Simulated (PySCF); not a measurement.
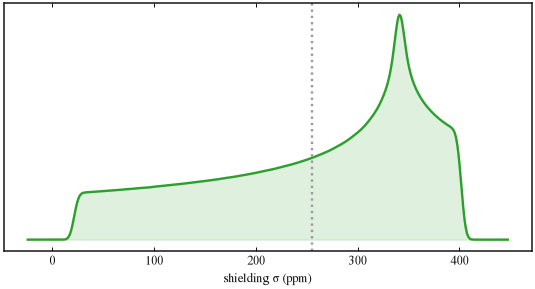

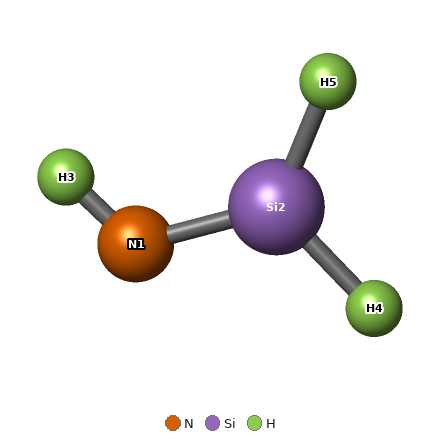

Static powder pattern (²⁹Si) from GIAO shielding tensors of SiNH₃, SMILES N=[SiH2], PBE0/pcSseg-1 (IEF-PCM dimethylsulfoxide), PySCF 2.14.0, at a PBE0-D3(BJ)/def2-SVP geometry (no frequency check); absolute shielding, one fixed geometry of the isolated molecule without any motion, no dipolar terms. The dotted line is the isotropic value; skew is 3(σiso − σ22)/span.

### The pattern belongs to Si2. Give the principal values, span and skew.

Si2: σ11, σ22, σ33 = 22, 341, 402 ppm, isotropic 255, span 380 ppm, skew −0.68.

Time and hardware: the PBE0/pcSseg-1 NMR shielding run behind this (5 atoms in its input) took 1.8 s on one thread of Arm Neoverse V2, with a peak memory of 0.31 GiB. The host was shared with other jobs, which can slow a run.
